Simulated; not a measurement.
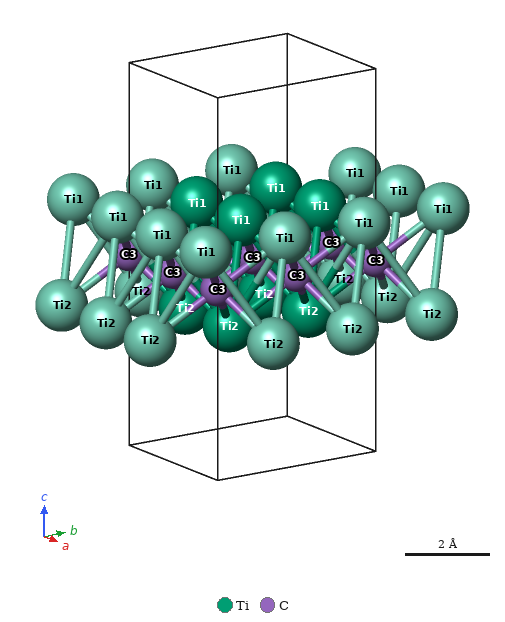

**Figure 1.** The structure (ball-and-stick view of the 2 × 2 repeat of the cell, with the vacuum cut short, seen slightly off an axis; neighbours outside the cell are drawn fainter; atoms are numbered from 1 in the order of the input).

# Band-structure calculation, with input and output: Ti2C

- system: Ti2C (slab, 3 atoms in the cell)
- method: DFT PBE+D3(BJ), scalar-relativistic, plane waves, PAW, no spin polarisation

It belongs to a series of runs on one base structure; here: field of +0.35 V/A along the normal, atoms held. Figures and captions count atoms from 1; the log counts them from 0 in places.

## Log
```
Engine: dft, x86_64-unknown-linux-gnu
Pseudopotentials: kind: paw
Pseudopotential: Ti, paw, valence charge 12, recommended cutoff 420 eV (normal), Ti.paw
Pseudopotential: C, paw, valence charge 4, recommended cutoff 420 eV (normal), C.paw
Functional definition: PBE
  parameter kappa = 0.804
  parameter beta = 0.06672455060314922
  exchange = pbe_x(kappa = kappa, mu = beta*pi^2/3)
  correlation = pbe_c(beta = beta)
Crystal: 3 atoms, lattice volume = 234.834 Å³
Basis set: ecut = 420 eV, 4433 PW (Γ), exchange–correlation on 48×48×432 points (8 copies of the dense FFT grid, shifted against one another)
Bands: 18, of which v1, the nominal top of the filled ones, is band 14 counted from 1 (13 counted from 0)
Symmetry: 6 space group operations
k-points: 37 of 324 (time reversal used)
Non-local potential: Ti, projectors of the file, l = 0: 3, l = 1: 2, l = 2: 3, l = 3: 1
Non-local potential: C, projectors of the file, l = 0: 2, l = 1: 2, l = 2: 1
PAW form: soft (Blöchl's): semilocal exchange-correlation on the pseudo side does not see the compensation charge
PAW one-centre angular grid: Ti, 590 points (default); XC on 64 Gauss nodes
PAW one-centre angular grid: C, 110 points (default); XC on 64 Gauss nodes
Initial density: superposition of atomic densities (neutral atoms: chi_scale 0, normalization atom, screened)
Initial wavefunctions: pseudopotential atomic-orbital guess
Functional: x = pbe(κ = 0.804, μ = 0.2195149727645171), c = pbe(β = 0.06672455060314922)
SCF iter   1: F=—  HF=-5257.453466 eV  |F-HF|=—  |Δ(HF+E_count)|=         —  Δρ=6.28e-2  dr2=2.92e1  ethr=3.10e-3  p=0.088 e·Å  V_vac-E_F(+/−)=9.40/5.72 eV  ⟨swp⟩=9.3  Hψ=4801  notcnv=0
efield: sawtooth ramp at fractional position 0.7833 (placed from the atoms, in the widest stretch of the axis that holds none; the zero of the levels goes with the place), width 0.4333; the density the first Hamiltonian is built on has a dipole p = 0.088 e·Å; `efield.dipole_correction` is off, so that where the cell repeats along the axis the dipole's images put a field D = 6.80e-2 V/Å through it; the planar-averaged density in the ramp window peaks in size at 4.5e-6 e/Å³
preconditioner: auto → LDOS  [metal: Δε(μ)=0.016 eV  Ē_g=7.544 eV  σ=0.100 eV  W_gap=0.09  n_scr=18 (ndim 8)  ℏωp=8.4 eV  f_vac=0.748  D(μ)=5.29/eV (n_scr^D=18)  β→1.0]
SCF iter   2: F=—  HF=-5252.004266 eV  |F-HF|=—  |Δ(HF+E_count)|=    5.45e0  Δρ=4.62e-2  dr2=6.56e0  ethr=3.10e-3  p=0.098 e·Å  V_vac-E_F(+/−)=6.09/2.63 eV  ⟨swp⟩=5.5  Hψ=2509  notcnv=0  defer=3
SCF iter   3: F=—  HF=-5251.295724 eV  |F-HF|=—  |Δ(HF+E_count)|=   7.09e-1  Δρ=1.00e-2  dr2=6.27e-1  ethr=3.10e-3  p=0.097 e·Å  V_vac-E_F(+/−)=6.78/3.30 eV  ⟨swp⟩=3.3  Hψ=1913  notcnv=0
SCF iter   4: F=—  HF=-5251.195738 eV  |F-HF|=—  |Δ(HF+E_count)|=   1.00e-1  Δρ=2.45e-3  dr2=1.72e-2  ethr=2.24e-3  p=0.101 e·Å  V_vac-E_F(+/−)=6.35/2.96 eV  ⟨swp⟩=2.6  Hψ=1301  notcnv=0
SCF iter   5: F=—  HF=-5251.199984 eV  |F-HF|=—  |Δ(HF+E_count)|=   4.25e-3  Δρ=1.06e-3  dr2=3.61e-3  ethr=6.13e-5  p=0.102 e·Å  V_vac-E_F(+/−)=6.22/2.85 eV  ⟨swp⟩=3.8  Hψ=1601  notcnv=0
SCF iter   6: F=—  HF=-5251.200528 eV  |F-HF|=—  |Δ(HF+E_count)|=   5.44e-4  Δρ=5.07e-4  dr2=5.83e-4  ethr=1.29e-5  p=0.102 e·Å  V_vac-E_F(+/−)=6.19/2.83 eV  ⟨swp⟩=3.8  Hψ=1520  notcnv=0
SCF iter   7: F=—  HF=-5251.200553 eV  |F-HF|=—  |Δ(HF+E_count)|=   2.50e-5  Δρ=1.41e-4  dr2=1.18e-4  ethr=2.08e-6  p=0.102 e·Å  V_vac-E_F(+/−)=6.17/2.82 eV  ⟨swp⟩=3.9  Hψ=1483  notcnv=0
SCF iter   8: F=—  HF=-5251.200552 eV  |F-HF|=—  |Δ(HF+E_count)|=   7.32e-7  Δρ=4.80e-5  dr2=9.36e-6  ethr=4.22e-7  p=0.103 e·Å  V_vac-E_F(+/−)=6.15/2.81 eV  ⟨swp⟩=3.8  Hψ=1466  notcnv=0
SCF iter   9: F=—  HF=-5251.200645 eV  |F-HF|=—  |Δ(HF+E_count)|=   9.30e-5  Δρ=1.15e-5  dr2=8.10e-7  ethr=3.34e-8  p=0.103 e·Å  V_vac-E_F(+/−)=6.15/2.81 eV  ⟨swp⟩=3.8  Hψ=1548  notcnv=0
SCF iter  10: F=-5251.200645 eV  HF=-5251.200645 eV  |F-HF|=8.12e-10  |Δ(HF+E_count)|=   2.83e-7  Δρ=3.64e-6  dr2=7.66e-8  ethr=3.57e-10  p=0.103 e·Å  V_vac-E_F(+/−)=6.15/2.81 eV  ⟨swp⟩=20.5  Hψ=7867  notcnv=0
SCF 1 converged in 10 iterations: F = -5251.200645 eV  dr2 = 7.66e-8
  greatest PAW one-centre occupation: 0.999 electrons in one spin orbital (limit 2), on the Ti atom at site 1 (counted from 0), in its partial waves of l = 0
```

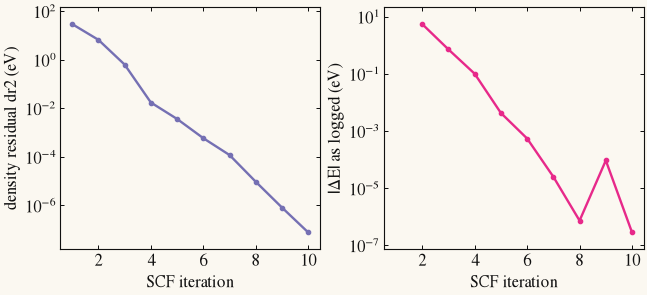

**Figure 2.** Convergence of the self-consistent field: density residual dr2 and size of the energy change against the SCF iteration. The residual falls at every step.

```
NSCF: frozen V_eff on 25 k-points
efield: sawtooth ramp at fractional position 0.7833 (kept from the solve that this one continues, or follows in the run), width 0.4333; the density the first Hamiltonian is built on has a dipole p = 0.103 e·Å; `efield.dipole_correction` is off, so that where the cell repeats along the axis the dipole's images put a field D = 7.92e-2 V/Å through it; the planar-averaged density in the ramp window peaks in size at 5.8e-6 e/Å³
WARN: The input density's exchange-correlation potential varies sharply where the density is thin. Do not read a vacuum level from v_tot or v_xc, or from such a field of the output density. On a cell that repeats whose density bears no net charge and no dipole along the vacuum's axis use v_es (v_loc + v_h of the components); under efield.dipole_correction with no amplitude use v_es + v_field, which holds any external_charges[].barrier, or the levels of the report's work_function block, which leave it out; under a non-zero efield.amplitude the vacuum is tilted and has no level; on a cell that repeats and bears such a dipole with no correction it is tilted too, and efield.dipole_correction with no amplitude gives each side of its ramp a level where efield: is served; in a cell that repeats whose density bears a net charge (total_charge, or a fill off its count) it is curved and has none; of a slab under crystal.periodic whose density bears no net charge use v_es, which has a level on each side, short of where the two are joined; of another it falls or rises all the way out and has none; of a slab beside external_charges read slab_vacuum_level instead, which it has where they leave it neutral. The grid or the basis barely resolves most such structure, and the values can differ between equally converged runs; as a rule a tighter scf.convergence.dr2_threshold does not remove it. Where the density itself ripples (under the LDA too) a higher basis.ecutwfc lessens it. The files hold the spikes' plane waves up to the density's cutoff. Files: v_tot and the like, and their columns of v_z.tsv (output.write_potential); v_xc and the like, and their columns of v_comp_z.tsv (output.write_potential_components); where files of the output density stand in their place, no point of their own thin density is over the threshold below, and this is of outcome.potential() and, of a run that writes arrays (npy), the arrays of these names. Measured: with its Gaussian average of σ = 0.25 Å subtracted twice, the exchange-correlation potential is over 0.1 eV at 51 of the grid points where the equally averaged density (valence and model cores) is under 1e-3 e/Å³, and 0.189 eV at the most among them, at an averaged density of 1.5e-7 e/Å³. See output.write_potential in the manual, Limitations
SCF converged after 10 iterations
Free energy (F): -5251.200645 eV
Harris-Foulkes:  -5251.200645 eV  (|F-HF|=8.12e-10)
Internal energy: -5251.177179 eV  (E = F + TS)
E sigma→0 (E₀):  -5251.188912 eV
Entropy (-TS):   -0.023467 eV (-7.822 meV/atom)
Fermi energy:    -4.592249 eV
Dipole field:    D = 0.079363 V/Å  (p = 0.102995 e·Å, saw-weighted)
Work function:   not extracted (applied field tilts the vacuum); planar V_es + V_field profile in the machine report
Levels:          The Fermi level and band energies are counted from a zero that moves with the ramp; work functions are not
--- Per-component energies (eV) ---
  E_band       = -797.461930
  E_kinetic    = 636.410219
  E_local      = -57545.502951  (includes V_loc(G=0)·N_el)
  E_nonlocal   = 42.180971
  E_hartree    = 28360.924453
  E_xc         = -243.718225
  E_vxc        = -304.450175  (∫ρ·V_xc dr)
  E_paw        = -2194.010153  (= ΣΔE_a)
  E_vpaw       = -347.901455  (= ΣTr[D̂ρ^β])
  E_aug_tail   = 0.000259  (compensation charges beyond the density's cutoff)
  E_efield     = -0.036048  (sawtooth field / dipole correction)
  E_vefield    = -0.036048  (∫n·V_field dr)
  E_ewald      = 25693.425350
  E_disp       = -0.851051  (pairwise vdW)
  E_smearing   = -0.023467  (= −TS)
  E_closure    = -0.000000  (closes the sum)
  Σ components = -5251.200645   (vs F -5251.200645, Δ=0.00e0)
--- Forces (eV/Å), atoms counted from 1 ---
  atom   1  Ti     0.00000000     0.00000000     0.00530255
  atom   2  Ti    -0.00000000    -0.00000000    -0.00167127
  atom   3  C     -0.00000000    -0.00000000    -0.00378214
  max |Σ_I F_I| component: 1.51e-4 eV/Å
--- 2D stress c σ (N/m, compression-positive) ---
        0.034719       0.000000       0.000000
        0.000000       0.034719       0.000000
        0.000000       0.000000       0.000000
  P = ½ c Tr σ = 0.0347 N/m
--- Band table (eV; the first three rows and the last of 37) ---
  k-point 0: bands = ["-61.4271", "-61.3539", "-38.0243", "-37.6238", "-37.4334", "-37.4334", "-37.3870", "-37.3870", "-16.0867", "-10.0246", "-7.1149", "-7.1149", "-5.5731", "-5.0163", "-4.3328", "-3.9123", "-3.9123", "-2.9036"]
  k-point 1: bands = ["-61.4249", "-61.3527", "-38.0206", "-37.6257", "-37.4456", "-37.4380", "-37.3984", "-37.3883", "-16.0453", "-9.9523", "-7.2431", "-7.1063", "-5.5084", "-5.0225", "-4.2960", "-3.9856", "-3.8654", "-2.9710"]
  k-point 2: bands = ["-61.4183", "-61.3490", "-38.0101", "-37.6329", "-37.4795", "-37.4508", "-37.4311", "-37.3924", "-15.9256", "-9.7431", "-7.5593", "-7.0861", "-5.3836", "-5.0318", "-4.2622", "-4.1270", "-3.7322", "-3.0764"]
  k-point 36: bands = ["-61.3270", "-61.3210", "-37.8431", "-37.8377", "-37.8020", "-37.6423", "-37.5913", "-37.5895", "-14.5094", "-8.7149", "-8.7146", "-7.5886", "-4.7015", "-4.6771", "-4.6727", "-3.5756", "-2.3965", "-2.3948"]
```

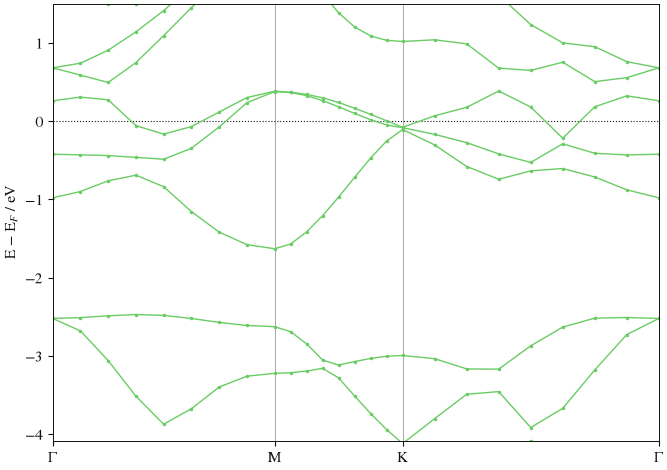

**Figure 3.** Band structure along Γ–M–K–Γ, with energies from the Fermi level. Bands cross the Fermi level: a metal at this level of theory.

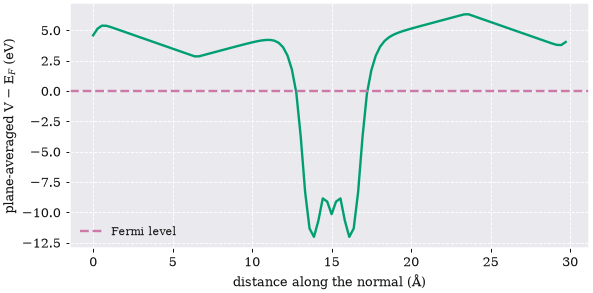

**Figure 4.** Plane average of the electrostatic potential energy of an electron across the cell, from the Fermi level.

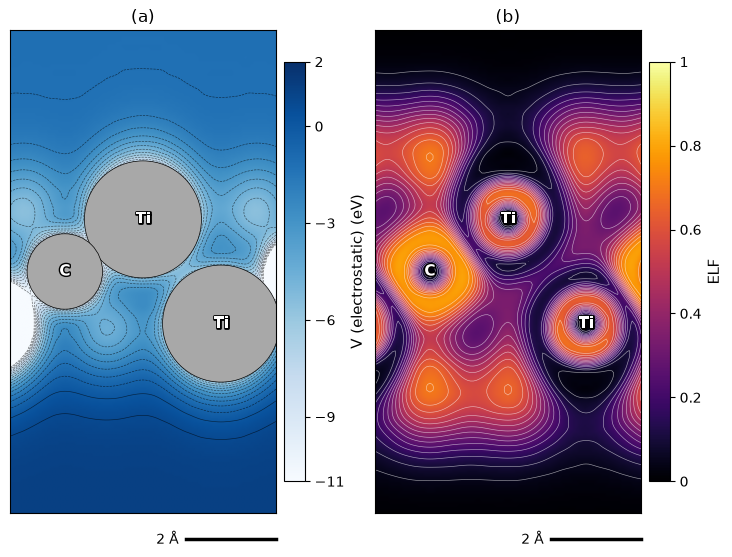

**Figure 5.** (a) electrostatic potential (local pseudopotential plus Hartree) felt by an electron; (b) electron localisation function on the (110) plane of the calculation cell, a cut from vacuum to vacuum. Grey discs, where drawn, cover atomic cores. Atoms in the plane: Ti and C. Ti–C (2.09 Å): the ELF is about 0.25 at the midpoint (a polar contact without a shared pair, in a metal). Ti–Ti (2.89 Å): the ELF is about 0.20 at the midpoint (no localised pair between them). The strong features right at Ti lie inside the PAW spheres (semicore, d or f shells) and say nothing about bonding. In a PAW calculation such maps are meaningful between the atoms, not at the nuclei.

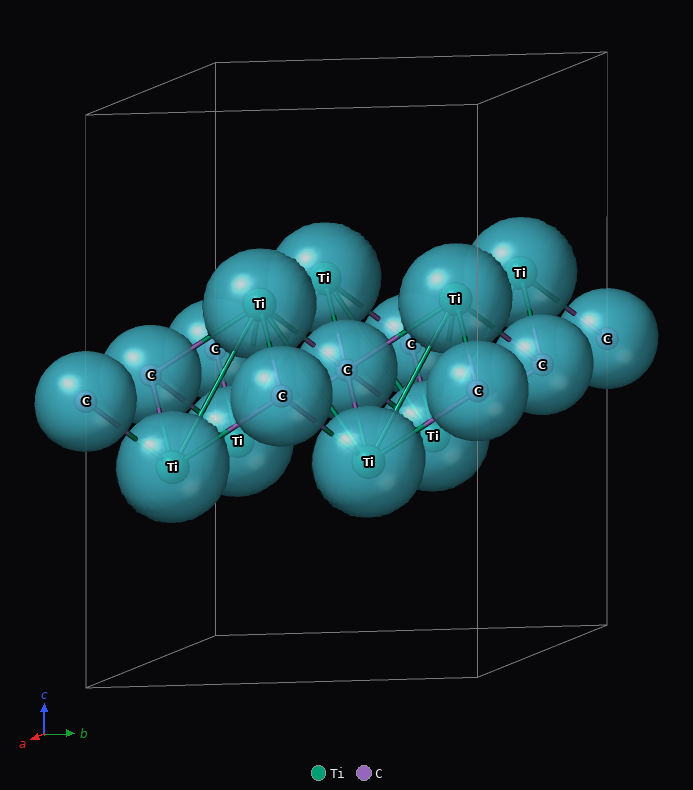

**Figure 6.** Isosurface of the valence electron density at 0.8 e/Å³ (cyan), seen slightly off an axis. Sticks mark near contacts. At this value the density breaks into separate islands; it holds about 70 % of the electrons treated as valence (semicore included). It is pinched off along the Ti–C (2.09 Å) and Ti–Ti (2.89 Å) contacts. On the grid the lowest density along these lines, outside the cores, is 0.59 e/Å³ (Ti–C, 2.09 Å) and 0.25 e/Å³ (Ti–Ti, 2.89 Å).

This output came from the following input.

## Input file
```yaml
crystal:
  lattice:
    - [3.0064517775, 0.0, 0.0]
    - [-1.5032258887, 2.6036636146, 0.0]
    - [0.0, 0.0, 30.0]
  atoms:
    - { symbol: Ti, position: [0.3333333333, 0.6666666667, 0.538587712] }
    - { symbol: Ti, position: [0.6666666667, 0.3333333333, 0.461412288] }
    - { symbol: C, position: [0.0, 0.0, 0.5] }
  periodic: [true, true, false]
basis:
  ecutwfc: 420
kpoints:
  mp_grid: { grid: [18, 18, 1] }
  band_path:
    path:
      - [0, 0, 0]
      - [0.5, 0, 0]
      - [0.3333333333333, 0.3333333333333, 0]
      - [0, 0, 0]
    npoints: 8
hamiltonian:
  xc: pbe
  dispersion: d3bj
scf:
  occupations: { method: gaussian, width: 0.1 }
output:
  forces: true
  stress: true
  eigenvalues: true
  write_density: true
  write_potential: true
  elf: true
  volumetric_format: npy
efield:
  axis: 3
  amplitude: 0.35
```

Run as:
```bash
dft run input.yaml --threads 1 --pin off --max-ram 2560MiB --backend cpu --events-out ev --progress --plain --runs-dir out
```

## Summary

```csv
quantity,value
outcome,converged
electrons treated,28
free energy,−5251.2006 eV
Fermi energy,−4.592 eV
gap on the k-point mesh,none (metallic)
largest force (length of the vector),0.005 eV/Å
hardware,"1 thread of Intel Xeon @ 2.50GHz (Skylake/Cascade Lake), 32 GiB of memory available, shared host"
wall time,38 s
peak memory,0.52 GiB
```

## Notes

Warnings of the run: the exchange-correlation potential is rough where the density is thin.
